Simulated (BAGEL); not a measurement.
# HF/STO-3G (density fitting with qzvpp-jkfit) run of C3H3BF+ (SMILES Bc1c[c+]1F)

Aim: the vertical singlet–triplet gap of C3H3BF+ at HF/STO-3G (density fitting with qzvpp-jkfit), from 2 runs. 

Program for the calculation: BAGEL 1.2.2.

4 further runs of the same task are left out: 4 that didn't finish.

### 1 Starting point

The species is C3H3BF+ (8 atoms), meant as a singlet with charge +1. As SMILES, `Bc1c[c+]1F`. The coordinates come from a GFN2-xTB relaxation.

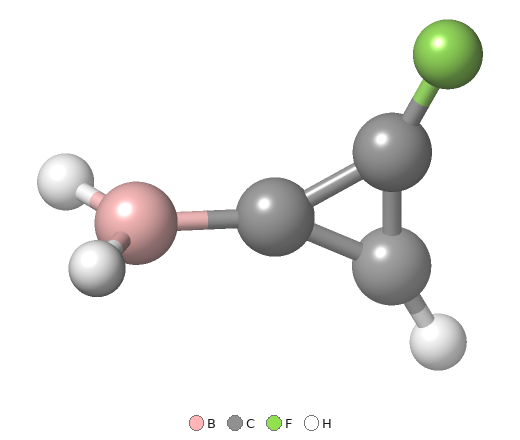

The structure, seen from a chosen angle (boron pink, carbon grey, fluorine green, hydrogen white).

### 2 A single-point energy at HF/STO-3G (density fitting with qzvpp-jkfit)

Input file hf.json:

```json
{ "bagel": [

{
  "title": "molecule",
  "basis": "sto-3g",
  "df_basis": "qzvpp-jkfit",
  "angstrom": true,
  "geometry": [
    { "atom": "B", "xyz": [    0.004250,    1.482660,    0.413830 ] },
    { "atom": "C", "xyz": [   -0.011210,    0.044930,    0.054350 ] },
    { "atom": "C", "xyz": [   -0.185550,   -1.331940,    0.348170 ] },
    { "atom": "C", "xyz": [    0.155610,   -0.981870,   -0.906170 ] },
    { "atom": "F", "xyz": [    0.437240,   -1.256610,   -2.105050 ] },
    { "atom": "H", "xyz": [    0.989310,    1.979300,    0.791070 ] },
    { "atom": "H", "xyz": [   -0.963150,    2.124930,    0.309800 ] },
    { "atom": "H", "xyz": [   -0.426500,   -2.061420,    1.093990 ] }
  ]
},
{
  "title": "hf",
  "charge": 1
},
{
  "title": "print",
  "file": "orbitals.molden",
  "orbitals": true
}

]}
```

Started as:

```
$ BAGEL_NUM_THREADS=1 BAGEL hf.json > hf.out
```

Standard output:

```text
* using 1 threads per process

  ===============================================================
  ===============================================================

  *** Geometry ***

  { "atom" : "B", "xyz" : [      0.008031,      2.801821,      0.782025 ] },
  { "atom" : "C", "xyz" : [     -0.021184,      0.084905,      0.102707 ] },
  { "atom" : "C", "xyz" : [     -0.350639,     -2.517002,      0.657946 ] },
  { "atom" : "C", "xyz" : [      0.294060,     -1.855465,     -1.712413 ] },
  { "atom" : "F", "xyz" : [      0.826264,     -2.374649,     -3.977968 ] },
  { "atom" : "H", "xyz" : [      1.869525,      3.740335,      1.494906 ] },
  { "atom" : "H", "xyz" : [     -1.820090,      4.015536,      0.585437 ] },
  { "atom" : "H", "xyz" : [     -0.805968,     -3.895519,      2.067341 ] },

  Number of auxiliary basis functions:      431

  Since a DF basis is specified, we compute 2- and 3-index integrals:
    o Being stored without compression. Storage requirement is 0.003 GB

  Number of basis functions:       28
  Number of electrons      :       35

    * METHOD: MOLECULE                             0.15

  *** RHF ***

  === Nuclear Repulsion ===
   135.8441607919

      * DIIS with orbital gradients will be used.

  === RHF iteration (sto-3g) ===
      0       -235.92174429          0.02049107           0.02
      1       -236.02911395          0.00646800           0.02
      2       -236.03901477          0.00162689           0.02
      3       -236.04002111          0.00033320           0.02
      4       -236.04007443          0.00011850           0.02
      5       -236.04008048          0.00004248           0.02
      6       -236.04008146          0.00001056           0.02
      7       -236.04008153          0.00000316           0.02
      8       -236.04008154          0.00000100           0.02
      9       -236.04008154          0.00000037           0.02
     10       -236.04008154          0.00000010           0.02
     11       -236.04008154          0.00000004           0.02
     12       -236.04008154          0.00000001           0.02
     13       -236.04008154          0.00000001           0.02
    * SCF iteration converged.

    * Permanent dipole moment:
           (    0.229033,     0.098829,    -0.879851) a.u.

    * METHOD: HF                                   0.34

    * METHOD: PRINT                                0.00

  ===============================================================
```

Run time: 1 s. Hardware: 1 thread of Intel Xeon Platinum 8488C (Sapphire Rapids), shared host; peak memory 0.078 GiB.

### 3 The triplet

Input file input.json:

```json
{ "bagel": [

{
  "title": "molecule",
  "basis": "sto-3g",
  "df_basis": "qzvpp-jkfit",
  "angstrom": true,
  "geometry": [
    { "atom": "B", "xyz": [       0.004250,       1.482660,       0.413830 ] },
    { "atom": "C", "xyz": [      -0.011210,       0.044930,       0.054350 ] },
    { "atom": "C", "xyz": [      -0.185550,      -1.331940,       0.348170 ] },
    { "atom": "C", "xyz": [       0.155610,      -0.981870,      -0.906170 ] },
    { "atom": "F", "xyz": [       0.437240,      -1.256610,      -2.105050 ] },
    { "atom": "H", "xyz": [       0.989310,       1.979300,       0.791070 ] },
    { "atom": "H", "xyz": [      -0.963150,       2.124930,       0.309800 ] },
    { "atom": "H", "xyz": [      -0.426500,      -2.061420,       1.093990 ] }
  ]
},

{ "title": "uhf", "charge": 1, "nopen": 2 },

{ "title": "print", "file": "orbitals.molden", "orbitals": true }

]}
```

Started as:

```
$ BAGEL_NUM_THREADS=1 BAGEL input.json > input.out
```

Standard output:

```text
* using 1 threads per process

  ===============================================================
  ===============================================================

  *** Geometry ***

  { "atom" : "B", "xyz" : [      0.008031,      2.801821,      0.782025 ] },
  { "atom" : "C", "xyz" : [     -0.021184,      0.084905,      0.102707 ] },
  { "atom" : "C", "xyz" : [     -0.350639,     -2.517002,      0.657946 ] },
  { "atom" : "C", "xyz" : [      0.294060,     -1.855465,     -1.712413 ] },
  { "atom" : "F", "xyz" : [      0.826264,     -2.374649,     -3.977968 ] },
  { "atom" : "H", "xyz" : [      1.869525,      3.740335,      1.494906 ] },
  { "atom" : "H", "xyz" : [     -1.820090,      4.015536,      0.585437 ] },
  { "atom" : "H", "xyz" : [     -0.805968,     -3.895519,      2.067341 ] },

  Number of auxiliary basis functions:      431

  Since a DF basis is specified, we compute 2- and 3-index integrals:
    o Being stored without compression. Storage requirement is 0.003 GB

  Number of basis functions:       28
  Number of electrons      :       35

    * METHOD: MOLECULE                             0.20

  *** Open-shell HF ***

  === Nuclear Repulsion ===
   135.8441607919

      * DIIS with orbital gradients will be used.

  === UHF iteration (sto-3g) ===
      0       -235.49665040          0.05194508           0.04
      1       -235.65915140          0.02807587           0.03
      2       -235.70441758          0.01401738           0.03
      3       -235.71849213          0.00399815           0.05
      4       -235.72439091          0.00346701           0.04
      5       -235.72903177          0.00330426           0.06
      6       -235.73584037          0.00269649           0.04
      7       -235.74060720          0.00181924           0.04
      8       -235.74258296          0.00063307           0.04
      9       -235.74269861          0.00034574           0.04
[... 32 lines of this table left out ...]
     42       -235.74274182          0.00000001           0.03
     43       -235.74274182          0.00000001           0.04
     44       -235.74274182          0.00000001           0.04
     45       -235.74274182          0.00000001           0.02
    * SCF iteration converged.

    * S^2 (UHF) is 2.0157

    * Permanent dipole moment:
           (    0.224648,    -0.333227,    -0.985659) a.u.

    * METHOD: UHF                                  1.82

    * METHOD: PRINT                                0.00

  ===============================================================
```

Wall time 2.5 s (1 thread of Intel Xeon Platinum 8488C (Sapphire Rapids), shared host); peak memory 0.078 GiB.

### 4 Summary of results

Level: HF/STO-3G (density fitting with qzvpp-jkfit).

```
                                        quantity          value
                           singlet: total energy  -236.04008 Eh
                            singlet: HOMO energy      -17.87 eV
                            singlet: LUMO energy       -1.32 eV
                          singlet: HOMO–LUMO gap       16.55 eV
                           triplet: total energy  -235.74274 Eh
                                   triplet: ⟨S²⟩          2.016
vertical energy of the triplet above the singlet       8.091 eV
```

What this shows: At this shape the triplet lies 8.09 eV (781 kJ/mol) above the singlet. In a minimal basis such a difference can be off by several eV, whatever the method.
